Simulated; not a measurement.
**Run report: CdPd, single-point calculation**

The run: single-point calculation of CdPd (P4/mmm, 2 atoms in the cell). Method and program: DFT, r2SCAN, plane waves, norm-conserving potentials.

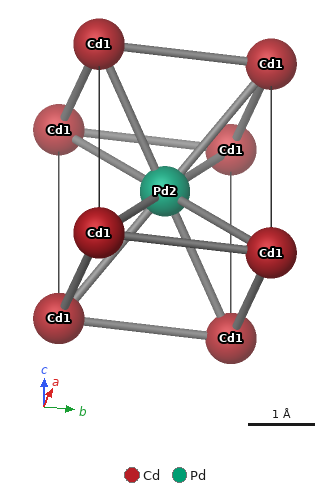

**Figure 1.** The structure as given in the input (ball-and-stick view of the cell of the calculation, seen at an oblique angle; atoms are numbered from 1 in the order of the input).

## The input
```yaml
crystal:
  lattice:
    - [2.6861344684, 0.0, 0.0]
    - [0.0, 2.6861344684, 0.0]
    - [0.0, 0.0, 3.3055553185]
  atoms:
    - { symbol: Cd, position: [0.0, 0.0, 0.0] }
    - { symbol: Pd, position: [0.5, 0.5, 0.5] }
kpoints:
  mp_grid: { grid: [12, 12, 10] }
  band_path:
    path:
      - [0.0, 0.0, 0.0]
      - [0.0, 0.5, 0.0]
      - [0.5, 0.5, 0.0]
      - [0.0, 0.0, 0.0]
      - [0.0, 0.0, 0.5]
      - [0.0, 0.5, 0.5]
      - [0.5, 0.5, 0.5]
      - [0.0, 0.0, 0.5]
      - [0.0, 0.5, 0.0]
    npoints: 6
scf:
  occupations: { method: fermi_dirac, width: 0.05 }
  mixing: { preconditioner: resta }
hamiltonian:
  xc: r2scan
  pseudopotentials: { kind: nc, accuracy: standard }
output:
  forces: true
  stress: true
  eigenvalues: true
  efg: { contact_densities: true }
  populations: true
basis:
  ecutwfc: "350 eV"
```

Command:
```bash
dft run input.yaml --threads 1 --pin off --max-ram 2048MiB --backend cpu --events-out ev --progress --plain --runs-dir out
```

## The program's output
```
Error: output.efg without hamiltonian.pseudopotentials.kind: paw|paw_fr|all_electron or hamiltonian.pseudopotentials.kind: all_electron — the all-electron EFG reconstruction needs the PAW one-centre densities; drop the efg request, or set kind: paw (paw_fr under spin-orbit coupling) (under a functional that reads the kinetic-energy density, kind: paw is refused in some combinations and carries risks of its own in the rest: see hamiltonian.xc for the refusals and hamiltonian.pseudopotentials.kind for the risks, both in the input reference; kind: paw is refused beside gw.static_remainder)
```

## Outcome

```csv
quantity,value
outcome,refused by the program
space group (tolerance 0.01 Å),P4/mmm (123)
hardware,"1 thread of Intel Xeon (Sapphire Rapids), 16 GiB of memory available, shared host"
```

Settings chosen away from the usual ones: hamiltonian.pseudopotentials = {"kind": "nc", "accuracy": "standard"}, basis.ecutwfc = "350 eV", scf.mixing.preconditioner = "resta". The program refused the input: “output.efg without hamiltonian.pseudopotentials.kind: paw|paw_fr|all_electron or hamiltonian.pseudopotentials.kind: all_electron — the all-electron EFG reconstruction needs the PAW one-centre densities …”

The run behind this (2 atoms in its input) lasted 0.03 s of wall time on one thread of Intel Xeon Platinum 8488C (Sapphire Rapids). The machine was shared, and the program was a development build.
